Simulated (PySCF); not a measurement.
**C$_{5}$H$_{14}$FNSi$_{2}$: density, localisation and related maps**

```yaml
atoms:
  - { symbol: N, position_ang: [-3.1457, 0.4708, 1.5386] }
  - { symbol: C, position_ang: [-2.7836, -0.2574, 0.3391] }
  - { symbol: C, position_ang: [-1.2847, -0.5536, 0.1637] }
  - { symbol: Si, position_ang: [-0.9839, -1.5788, -1.4159] }
  - { symbol: Si, position_ang: [-0.2448, 1.0465, 0.2530] }
  - { symbol: C, position_ang: [1.4843, 0.7100, -0.3976] }
  - { symbol: C, position_ang: [2.5645, 0.5874, 0.3578] }
  - { symbol: C, position_ang: [3.9404, 0.3217, -0.1651] }
  - { symbol: F, position_ang: [4.5981, -0.5885, 0.6323] }
  - { symbol: H, position_ang: [-2.7612, 1.4085, 1.5179] }
  - { symbol: H, position_ang: [-2.7718, 0.0018, 2.3572] }
  - { symbol: H, position_ang: [-3.1460, 0.3220, -0.5141] }
  - { symbol: H, position_ang: [-3.3427, -1.1989, 0.3621] }
  - { symbol: H, position_ang: [-0.9770, -1.1828, 1.0087] }
  - { symbol: H, position_ang: [0.4046, -2.0405, -1.4439] }
  - { symbol: H, position_ang: [-1.2606, -0.7587, -2.5980] }
  - { symbol: H, position_ang: [-1.8779, -2.7396, -1.4148] }
  - { symbol: H, position_ang: [-0.1312, 1.5344, 1.6377] }
  - { symbol: H, position_ang: [-0.8649, 2.0927, -0.5732] }
  - { symbol: H, position_ang: [1.5988, 0.6037, -1.4696] }
  - { symbol: H, position_ang: [2.5079, 0.6824, 1.4335] }
  - { symbol: H, position_ang: [3.9244, -0.0930, -1.1785] }
  - { symbol: H, position_ang: [4.5484, 1.2368, -0.1479] }
```

Geometry: GFN2-xTB.

Computed with PBE0/pcSseg-1, SCF density, gas phase, non-relativistic (PySCF 2.14.0).

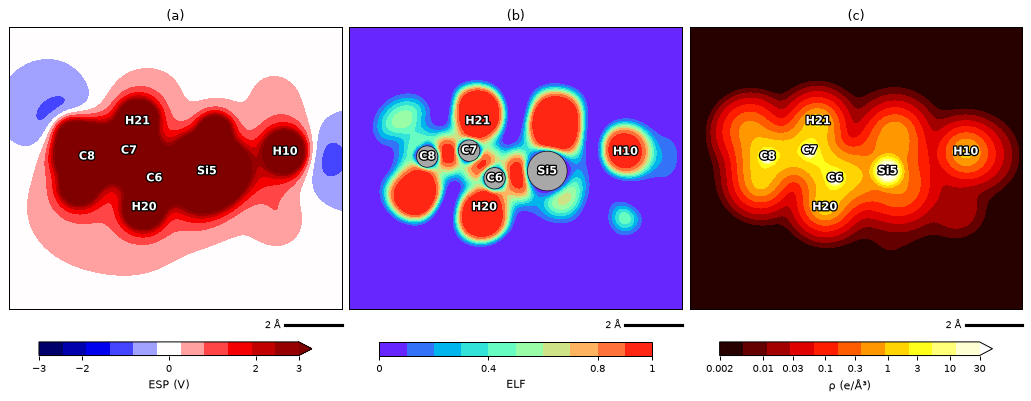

Figure 1. (a) molecular electrostatic potential; (b) ELF; (c) total electron density on the plane of atoms C7, C6 and H20. Grey discs cover the atomic cores in the ELF map.

Question: What does the map show?

Answer:
- The plane passes through Si, C and H nuclei.
- C–C (1.32 Å): the density is about 2.3 e/Å³ at the midpoint; the ELF peaks at about 0.90 between the atoms; a multiple bond.
- C–Si (1.88 Å): ρ is about 0.94 e/Å³ halfway; the ELF peaks at about 0.95 between the atoms; a covalent bond.
- C–C (1.50 Å): ρ at the midpoint is about 1.8 e/Å³; the ELF peaks at about 0.95 between the atoms; a covalent bond.
- C–H (1.08 Å): ρ at the midpoint is about 2.1 e/Å³; the ELF climbs to about 1 towards the hydrogen, as it does in any bond to H: an ordinary covalent bond to hydrogen.
- In this plane, outside the dense part of the molecule, the potential is most negative (−1.0 V) near N1, which lies off the plane.

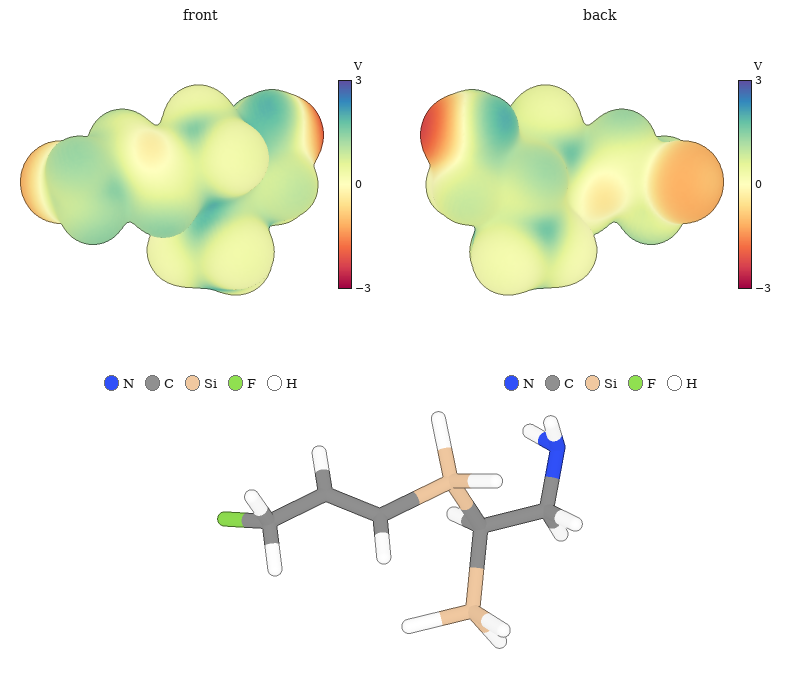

Figure 2. The molecular electrostatic potential painted on the density surface at 0.004 e/bohr³, seen from the front and from behind; red is negative and blue positive. The bare structure is drawn below in the same view.

Question: Where is the surface potential most negative and most positive?

Answer: The most negative region (about −2.1 V) lies over N1, the most positive (about +1.9 V) over Si4, Si5, H10 and H11. N1 is a likely acceptor of a hydrogen bond.

Question: What dipole moment does the calculation give?

Answer: Its dipole moment is 1.03 D.

Time and hardware: the PBE0/pcSseg-1 NMR shielding run behind this (23 atoms in its input) took 2.1 min of wall time on one thread of Arm Neoverse N1, with a peak memory of 1.1 GiB. The host was shared, so the time is rough.
